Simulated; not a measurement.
# The band structure of WTeS

A single layer of WTeS with a hexagonal cell, 3.4 Å from its lowest to its highest nuclei, a = 3.330 Å in the plane. The plot shows bands computed with PBE (a plane-wave cutoff of 420 eV and 6 × 6 × 1 k-points). Dots are the computed points. Zero is the top of the valence band.

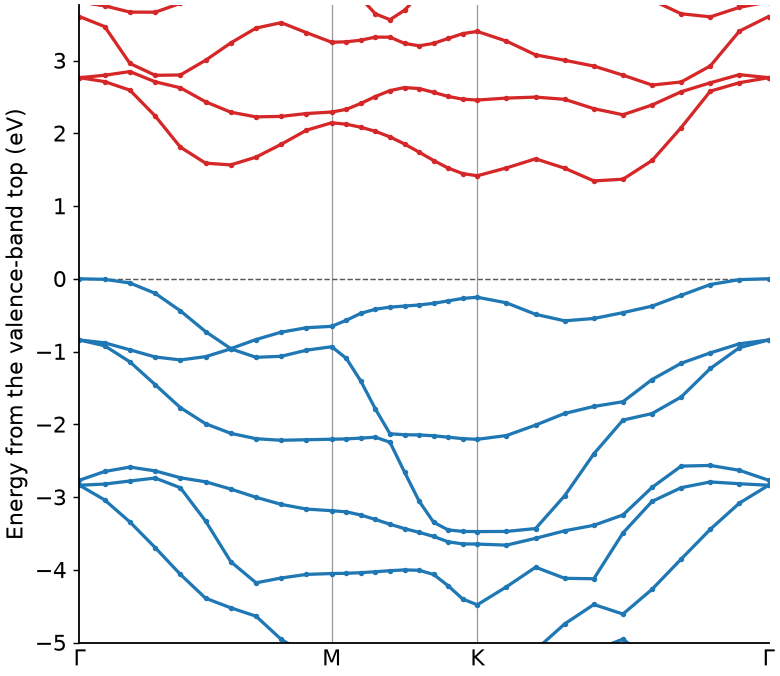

## Read from the plot

1. Where on the path does the valence band peak?
2. Where is the bottom of the conduction band?
3. Is the gap on this path direct, and how large is it?

## Answers

1. At Γ.
2. Between K and Γ (about 40 % of the way from K).
3. Indirect, 1.35 eV; the smallest vertical gap is 1.67 eV.

Gaps from PBE tend to fall short of measured ones, often by a third or more. Spin–orbit coupling is left out.

Cost of the run (SCF and bands, PBE, TeWS, 3 atoms, k-mesh 6×6×1, cutoff 420 eV): 4.6 s of wall time on 4 threads of Arm Neoverse V1, shared host.
